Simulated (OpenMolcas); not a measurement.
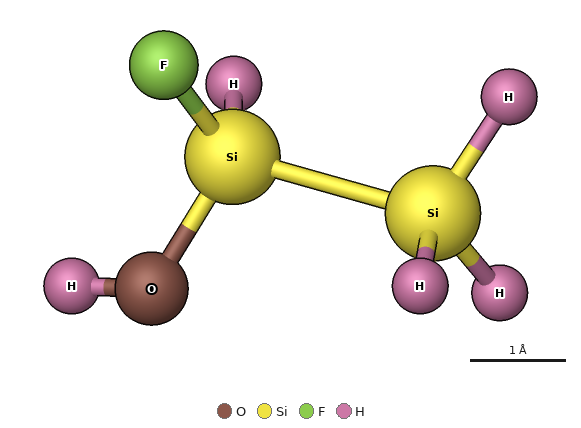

The structure (ball-and-stick view, seen at a tilt).

Excited-state calculation, with input and output: Si₂H₅OF (part 1 of 4)

Si₂H₅OF, SMILES O[SiH](F)[SiH3], computed with RASSCF/ANO-RCC-VDZP, DKH2 (OpenMolcas 26.06).

The geometry comes from this level: PBE0-D4/def2-TZVP.

**The input**
```
>>> EXPORT MOLCAS_PRINT=2

&gateway
  coord
  9
  angstrom
  O       -0.392500      -0.610800       1.768100
  Si      -0.831500      -0.160600       0.257700
  F       -1.775600       1.133800       0.319400
  Si       1.135000       0.371100      -0.891700
  H       -1.050500      -1.005600       2.343000
  H       -1.664600      -1.215400      -0.380600
  H        0.798700       0.860600      -2.255200
  H        1.981700      -0.845200      -1.013900
  H        1.887800       1.425600      -0.163800
  basis=ANO-RCC-VDZP
  group=NoSym
  ricd

&seward

&rasscf
  fileorb=$CurrDir/step2.RasOrb
  spin=1
  nactel=4 2 2
  inactive=23
  ras1=1
  ras2=2
  ras3=1
  ciroot=6 6 1
  orblisting=Few
  orbappear=Compact
```

Launch command:
```bash
export MOLCAS_MEM=1860
pymolcas step10.input > step10.log
```

**Output**
```
--- Start Module: gateway ---

                                              &GATEWAY

                       available to each process: 1.9 GB of memory, 1 thread

++    Symmetry information:
      ---------------------

                    Character Table for C1

                             E
                    a        1  x, y, xy, Rz, z, xz, Ry, yz, Rx, I
--

++    Basis set information:
      ----------------------

      Basis set label: O.ANO-RCC...3S2P1D.

      Electronic valence basis set:
      ------------------
      Associated Effective Charge   8.000000 au
      Associated Actual Charge      8.000000 au
      Nuclear Model: Point charge

      Shell  nPrim  nBasis  Cartesian Spherical Contaminant
         s      14       3        X
         p       9       2        X
         d       4       1                 X

      Basis set label: SI.ANO-RCC...4S3P1D.

      Electronic valence basis set:
      ------------------
      Associated Effective Charge  14.000000 au
      Associated Actual Charge     14.000000 au
      Nuclear Model: Point charge

      Shell  nPrim  nBasis  Cartesian Spherical Contaminant
         s      17       4        X
         p      12       3        X
         d       5       1                 X

      Basis set label: F.ANO-RCC...3S2P1D.

      Electronic valence basis set:
      ------------------
      Associated Effective Charge   9.000000 au
      Associated Actual Charge      9.000000 au
      Nuclear Model: Point charge

      Shell  nPrim  nBasis  Cartesian Spherical Contaminant
         s      14       3        X
         p       9       2        X
         d       4       1                 X

      Basis set label: SI.ANO-RCC...4S3P1D.

      Electronic valence basis set:
      ------------------
      Associated Effective Charge  14.000000 au
      Associated Actual Charge     14.000000 au
      Nuclear Model: Point charge

      Shell  nPrim  nBasis  Cartesian Spherical Contaminant
         s      17       4        X
         p      12       3        X
         d       5       1                 X

      Basis set label: H.ANO-RCC...2S1P.

      Electronic valence basis set:
      ------------------
      Associated Effective Charge   1.000000 au
      Associated Actual Charge      1.000000 au
      Nuclear Model: Point charge

      Shell  nPrim  nBasis  Cartesian Spherical Contaminant
         s       8       2        X
         p       4       1        X
--

++    Molecular structure info:
      -------------------------

                    ************************************************
                    **** Cartesian Coordinates / bohr, angstrom ****
                    ************************************************

     Center  Label                x              y              z                     x              y              z
        1      O1              -0.741718      -1.154245       3.341225             -0.392500      -0.610800       1.768100
        2      SI2             -1.571307      -0.303490       0.486982             -0.831500      -0.160600       0.257700
        3      F3              -3.355398       2.142571       0.603579             -1.775600       1.133800       0.319400
        4      SI4              2.144839       0.701277      -1.685069              1.135000       0.371100      -0.891700
        5      H5              -1.985157      -1.900309       4.427628             -1.050500      -1.005600       2.343000
        6      H6              -3.145638      -2.296773      -0.719230             -1.664600      -1.215400      -0.380600
        7      H7               1.509324       1.626298      -4.261710              0.798700       0.860600      -2.255200
        8      H8               3.744870      -1.597197      -1.915993              1.981700      -0.845200      -1.013900
        9      H9               3.567425       2.693994      -0.309537              1.887800       1.425600      -0.163800

                    ***************************************
                    *    InterNuclear Distances / bohr    *
                    ***************************************

               1 O1            2 SI2           3 F3            4 SI4           5 H5            6 H6
    1 O1       0.000000
    2 SI2      3.091715        0.000000
    3 F3       5.019465        3.029817        0.000000
    4 SI4      6.085951        4.420080        6.129261        0.000000
    5 H5       1.811912        4.271977        5.731125        7.822416        0.000000
    6 H6       4.855049        2.811875        4.636982        6.157134        5.290940        0.000000
    7 H7       8.402573        5.980339        6.899500        2.810449       10.007645        7.043318
    8 H8       6.925606        5.975760        8.411178        2.810055        8.553749        7.028567
    9 H9       6.834158        6.002160        7.004521        2.808337        8.624356        8.375011

               7 H7            8 H8            9 H9
    7 H7       0.000000
    8 H8       4.570664        0.000000
    9 H9       4.582076        4.585466        0.000000

                    *******************************************
                    *    InterNuclear Distances / angstrom    *
                    *******************************************

               1 O1            2 SI2           3 F3            4 SI4           5 H5            6 H6
    1 O1       0.000000
    2 SI2      1.636065        0.000000
    3 F3       2.656186        1.603310        0.000000
    4 SI4      3.220547        2.339006        3.243465        0.000000
    5 H5       0.958823        2.260633        3.032781        4.139444        0.000000
    6 H6       2.569181        1.487980        2.453785        3.258215        2.799845        0.000000
    7 H7       4.446450        3.164659        3.651058        1.487226        5.295818        3.727164
    8 H8       3.664873        3.162236        4.451004        1.487017        4.526449        3.719358
    9 H9       3.616480        3.176206        3.706633        1.486108        4.563813        4.431865

               7 H7            8 H8            9 H9
    7 H7       0.000000
    8 H8       2.418691        0.000000
    9 H9       2.424730        2.426524        0.000000

                    **************************************
                    *    Valence Bond Angles / degree    *
                    **************************************
                          Atom centers                 Phi
                      7 H7       4 SI4      8 H8       108.82
                      7 H7       4 SI4      9 H9       109.27
                      8 H8       4 SI4      9 H9       109.40
--

            Nuclear Potential Energy            227.83645394 au

--- Stop Module: gateway /rc=_RC_ALL_IS_WELL_ ---

--- Start Module: seward ---

                                              &SEWARD

                       available to each process: 1.9 GB of memory, 1 thread

               SEWARD will generate:
                  Multipole Moment integrals up to order  2
                  Kinetic Energy integrals
                  Nuclear Attraction integrals (point charge)
                  One-Electron Hamiltonian integrals
                  Velocity integrals
                  Relativistic Douglas-Kroll-Hess integrals:
                    - Parametrization         : EXP
                    - DKH order of Hamiltonian: 2
                    - DKH order of Properties : 0
                         - multipole moment operators
                         - electric potential operators
                         - contact operators
                  Orbital angular momentum around ( -0.5818   0.3322   0.2979 )
                  Velocity quadrupole around ( -0.5818   0.3322   0.2979 )
                  Atomic mean-field integrals
                  RI decomposed two-electron repulsion integrals stored Cholesky style
                   - acCD auxiliary basis
                   - CD Threshold:   1.00E-04

                   Integrals are discarded if absolute value <: 1.00E-14
                   Integral cutoff threshold is set to       <: 1.00E-16

            Nuclear Potential Energy            227.83645394 au

      Basis set specifications :
      Symmetry species         a
      Basis functions           89

--- Stop Module: seward /rc=_RC_ALL_IS_WELL_ ---
--- Module seward spent 1 second ---

--- Start Module: rasscf ---

                                              &RASSCF

                       available to each process: 1.9 GB of memory, 1 thread

      Header of the ONEINT file:
      --------------------------

      OrdInt status: non-squared

      Cartesian coordinates in angstrom:
      -----------------------------------------------------
      No.  Label        X            Y            Z
      -----------------------------------------------------
       1   O1        -0.39250000  -0.61080000   1.76810000
       2   SI2       -0.83150000  -0.16060000   0.25770000
       3   F3        -1.77560000   1.13380000   0.31940000
       4   SI4        1.13500000   0.37110000  -0.89170000
       5   H5        -1.05050000  -1.00560000   2.34300000
       6   H6        -1.66460000  -1.21540000  -0.38060000
       7   H7         0.79870000   0.86060000  -2.25520000
       8   H8         1.98170000  -0.84520000  -1.01390000
       9   H9         1.88780000   1.42560000  -0.16380000
      -----------------------------------------------------
      Nuclear repulsion energy =  227.83645394

++    Wave function specifications:
      -----------------------------

      Number of closed shell electrons          46
      Number of electrons in active shells       4
      Max number of holes in RAS1 space          2
      Max nr of electrons in RAS3 space          2
      Number of inactive orbitals               23
      Number of active orbitals                  4
      Number of secondary orbitals              62
      Spin quantum number                      0.0
      State symmetry                             1
--

++    Orbital specifications:
      -----------------------

      Symmetry species                           1
                                                 a
      Frozen orbitals                            0
      Inactive orbitals                         23
      Active orbitals                            4
      RAS1 orbitals                              1
      RAS2 orbitals                              2
      RAS3 orbitals                              1
      Secondary orbitals                        62
      Deleted orbitals                           0
      Number of basis functions                 89
--

++    CI expansion specifications:
      ----------------------------

      Number of CSFs                            20
      Number of spin combinations               21
      Number of determinants                    36
      Number of root(s) required                 6
      Root chosen for geometry opt.              6
      CI roots used                              1     2     3     4     5     6
      weights                                0.167 0.167 0.167 0.167 0.167 0.167
      highest root included in the CI            6
      max. size of the explicit Hamiltonian     20
--

++    Optimization specifications:
      ----------------------------

      RASSCF algorithm: LK RI/DF
      Maximum number of macro iterations       200
      Maximum number of SX iterations          100
      Threshold for RASSCF energy            1.000E-08
      Threshold for max MO rotation          1.000E-01
      Threshold for max BLB element          1.000E-04
      Level shift parameter                  5.000E-01
      Make Quasi-Newton update
--

      The MO-coefficients are taken from the file:
      step2.RasOrb
      Title: RASSCF average (pseudo-natural) orbitals

      Total molecular charge    0.00

      ************************************************************************************************************************
      *                                            Wave function control section                                             *
      ************************************************************************************************************************

                                         RASSCF iterations: Energy and convergence statistics
                                         ----------------------------------------------------

          iter iter root      energy       change     param      element    value   shift minimum  type update hh:mm:ss
 Nr of preliminary CI iterations:   1
        1   1    3    0  -756.28081980    0.00E+00   1.15E-05   20  29 1 -4.51E-06   0.45   0.00    SX    NO    0:00:00
        2   1    3    0  -756.28081980   -5.46E-10   9.93E-06   23  25 1 -2.95E-06   0.45   0.00    SX    NO    0:00:00
        3   1    3    0  -756.28081980   -3.18E-10   8.63E-06   23  25 1 -2.66E-06   0.45   0.00    SX    NO    0:00:00
        4   1    2    0  -756.28081980   -2.03E-10   7.52E-06   23  25 1 -2.40E-06   0.45   0.00    SX    NO    0:00:00
      Convergence after  4 iterations
        5   1    2    0  -756.28081980   -1.42E-10   7.52E-06   23  25 1 -2.16E-06   0.45   0.00    SX    NO    0:00:00

      ************************************************************************************************************************
                                                      Wave function printout:
                       occupation of active orbitals, and spin coupling of open shells (u,d: Spin up or down)
      ************************************************************************************************************************

      Note: transformation to natural orbitals
      has been made, which may change the order of the CSFs.

      printout of CI-coefficients larger than  0.05 for root  1
      energy=    -756.614955
      conf/sym  1111     Coeff  Weight
             1  2200   0.99411 0.98826
             3  2u0d   0.06331 0.00401

      printout of CI-coefficients larger than  0.05 for root  2
      energy=    -756.304477
      conf/sym  1111     Coeff  Weight
             2  2ud0   0.92775 0.86072
             3  2u0d   0.35577 0.12657
            15  uudd   0.06150 0.00378

      printout of CI-coefficients larger than  0.05 for root  3
      energy=    -756.296550
      conf/sym  1111     Coeff  Weight
             1  2200  -0.05292 0.00280
             2  2ud0  -0.35382 0.12519
             3  2u0d   0.91059 0.82918
             4  u2d0   0.14156 0.02004
             5  u20d  -0.12123 0.01470
             8  2002   0.06708 0.00450

      printout of CI-coefficients larger than  0.05 for root  4
      energy=    -756.236489
      conf/sym  1111     Coeff  Weight
             3  2u0d   0.07984 0.00637
             4  u2d0  -0.86650 0.75083
             5  u20d  -0.48162 0.23196

      printout of CI-coefficients larger than  0.05 for root  5
      energy=    -756.222466
      conf/sym  1111     Coeff  Weight
             1  2200   0.05956 0.00355
             2  2ud0   0.07237 0.00524
             3  2u0d  -0.15591 0.02431
             4  u2d0   0.46310 0.21446
             5  u20d  -0.85678 0.73407
            10  udud  -0.05378 0.00289
            11  ud02   0.07229 0.00523
            13  02ud  -0.05253 0.00276
            14  0202   0.06205 0.00385

      printout of CI-coefficients larger than  0.05 for root  6
      energy=    -756.009981
      conf/sym  1111     Coeff  Weight
             6  2020  -0.88797 0.78850
             8  2002   0.41814 0.17484
            12  0220   0.06797 0.00462
            15  uudd  -0.14144 0.02000
            16  u02d  -0.05458 0.00298

      Natural orbitals and occupation numbers for root  1
      sym 1:   1.997946   1.991098   0.006632   0.004324

      Natural orbitals and occupation numbers for root  2
      sym 1:   1.994315   1.017122   0.983876   0.004688

      Natural orbitals and occupation numbers for root  3
      sym 1:   1.991296   1.011567   0.008036   0.989101

      Natural orbitals and occupation numbers for root  4
      sym 1:   1.035641   1.986930   0.965217   0.012212

      Natural orbitals and occupation numbers for root  5
      sym 1:   1.231065   1.994649   0.005062   0.769224

      Natural orbitals and occupation numbers for root  6
      sym 1:   1.964764   0.035658   1.617770   0.381807

      ************************************************************************************************************************
      *                                                    Final results                                                     *
      ************************************************************************************************************************

++    Final optimization conditions:
      ------------------------------

      Average CI energy                            -756.28081980
      RASSCF energy for state  6                   -756.00998137
      Super-CI energy                                -0.00000000
      RASSCF energy change                           -0.00000000
      Max change in MO coefficients               1.072E-05
      Max non-diagonal density matrix element     7.524E-06
      Maximum BLB matrix element                 -2.158E-06
      (orbital pair  23,  25 in symmetry   1)
      Norm of electronic gradient            1.279E-01
--

      Final state energy(ies):
      ------------------------

::    RASSCF root number  1 Total energy:   -756.61495532
::    RASSCF root number  2 Total energy:   -756.30447670
::    RASSCF root number  3 Total energy:   -756.29655041
::    RASSCF root number  4 Total energy:   -756.23648935
::    RASSCF root number  5 Total energy:   -756.22246565
::    RASSCF root number  6 Total energy:   -756.00998137

++    Molecular orbitals:
      -------------------

      Pseudonatural active orbitals and approximate occupation numbers

      MOLECULAR ORBITALS FOR SYMMETRY SPECIES 1: a
```

Timing: the OpenMolcas run behind this (9 atoms in its input) needed 5.7 s of wall time on one thread of Intel Xeon 6975P-C (Granite Rapids). The host was shared with other jobs, which can slow a run.
